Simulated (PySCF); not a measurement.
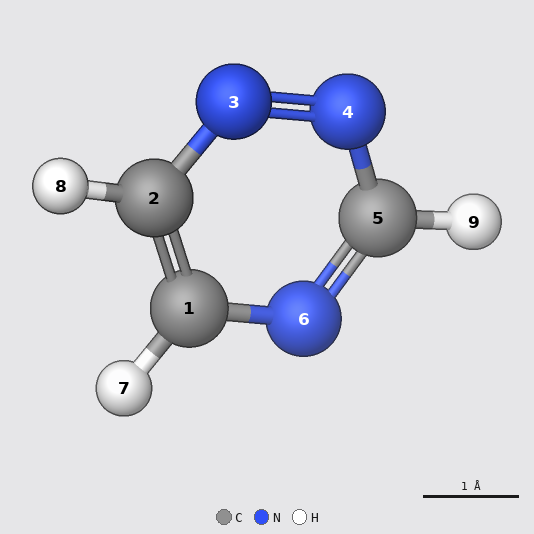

Orthographic view with a scale bar. The computed structure is the end point of a PBE0-D3(BJ)/def2-SVP optimisation. No frequency run is at hand to confirm it as a minimum.

Give an XYZ file in the frame of the picture: x to the right, y up, z towards the viewer, origin at the mean of the atomic positions.

```xyz
9
C3H3N3
C   -0.66  -0.85  -0.12
C   -1.03   0.32   0.55
N   -0.19   1.34   0.68
N    1.01   1.23   0.15
C    1.33   0.11  -0.48
N    0.55  -0.96  -0.65
H   -1.35  -1.69  -0.23
H   -2.02   0.44   1.00
H    2.34   0.07  -0.90
```

Run time: the PBE0-D3(BJ)/def2-SVP geometry optimisation behind this (9 atoms in its input) needed 26 s on one thread (processor not recorded).
